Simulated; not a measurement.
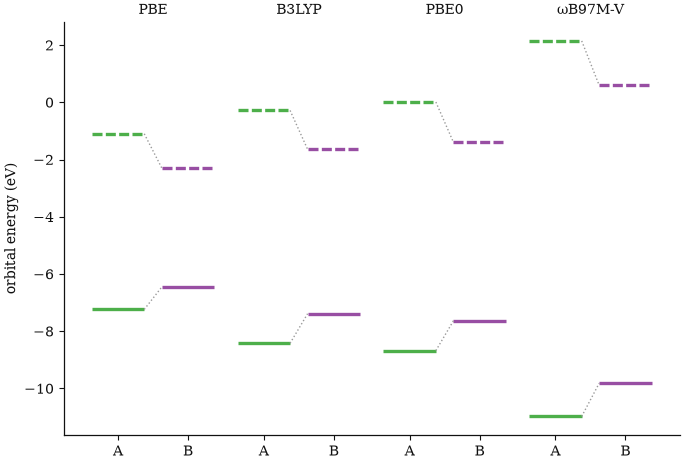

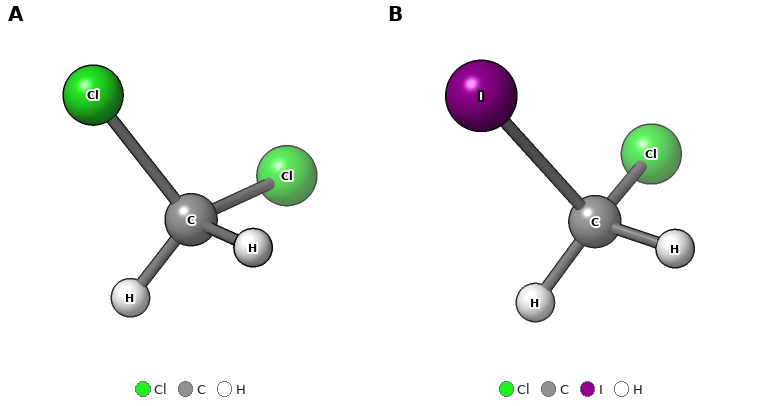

One change: A, CH₂Cl₂ (SMILES ClCCl), becomes B, CH₂ClI (SMILES ClCI). Cl on C is replaced by I. HOMO (solid) and LUMO (dashed) computed in def2-TZVPP at PBE0-D4/def2-TZVP geometries, both minima by their frequencies, gas phase. Empty levels above zero depend strongly on the basis.

> What does the change do to HOMO and LUMO?

PBE: the HOMO rises by 0.78 eV, the LUMO falls by 1.20 eV, and the separation goes from 6.14 to 4.16 eV. B3LYP: the HOMO rises by 1.03 eV, the LUMO falls by 1.36 eV, and the separation goes from 8.14 to 5.75 eV. PBE0: the HOMO rises by 1.04 eV, the LUMO falls by 1.40 eV, and the separation goes from 8.69 to 6.24 eV. ωB97M-V: the HOMO rises by 1.16 eV, the LUMO falls by 1.55 eV, and the separation goes from 13.12 to 10.41 eV.

> Do the functionals agree on the effect?

They agree on the direction for both levels; the HOMO shift lies between 0.78 and 1.16 eV and the LUMO shift between −1.55 and −1.20 eV, while the separations themselves differ by up to 7.0 eV between functionals.

Known limits of this run: core potentials past krypton; spin-orbit coupling is left out, and with I it can shift these values.
